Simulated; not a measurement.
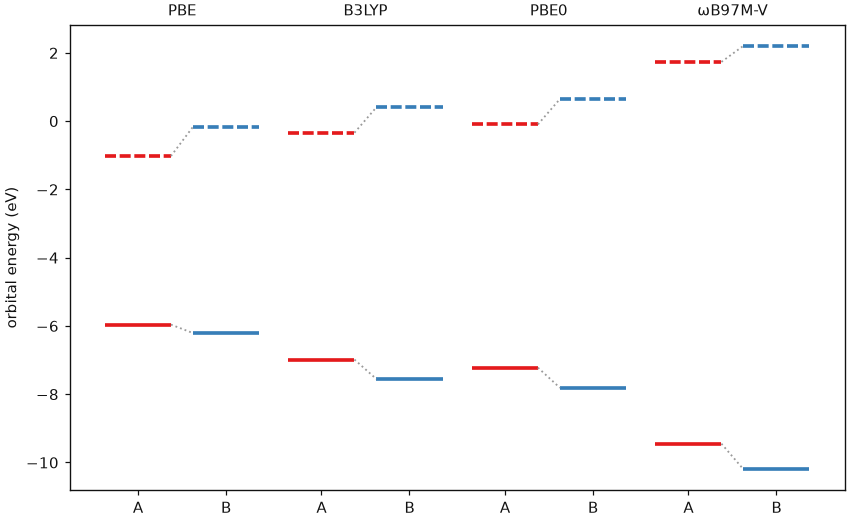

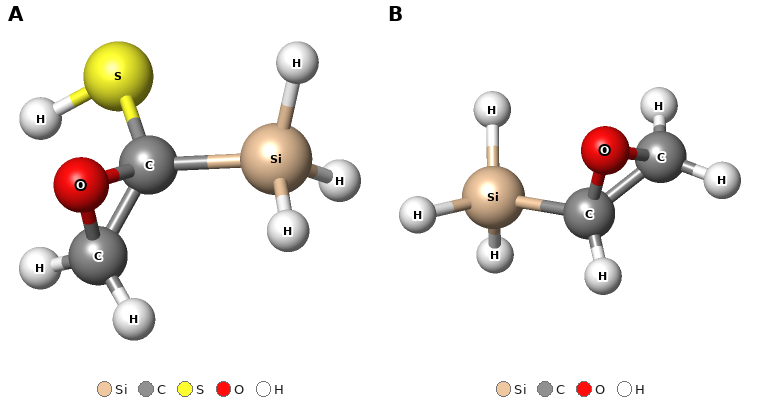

One change: A, C₂H₆OSSi (SMILES [SiH3][C@@]1(S)CO1), becomes B, C₂H₆OSi (SMILES [SiH3][C@H]1CO1). SH on C is replaced by H. HOMO (solid) and LUMO (dashed) computed in def2-TZVPP at PBE0-D4/def2-TZVP geometries, both minima by their frequencies, gas phase. Empty levels above zero depend strongly on the basis.

> What does the change do to HOMO and LUMO?

PBE: the HOMO falls by 0.25 eV, the LUMO rises by 0.86 eV, and the separation goes from 4.94 to 6.04 eV. B3LYP: the HOMO falls by 0.57 eV, the LUMO rises by 0.75 eV, and the separation goes from 6.64 to 7.96 eV. PBE0: the HOMO falls by 0.59 eV, the LUMO rises by 0.74 eV, and the separation goes from 7.13 to 8.46 eV. ωB97M-V: the HOMO falls by 0.75 eV, the LUMO rises by 0.47 eV, and the separation goes from 11.18 to 12.41 eV.

> Do the functionals agree on the effect?

They agree on the direction for both levels; the HOMO shift lies between −0.75 and −0.25 eV and the LUMO shift between 0.47 and 0.86 eV, while the separations themselves differ by up to 6.4 eV between functionals.
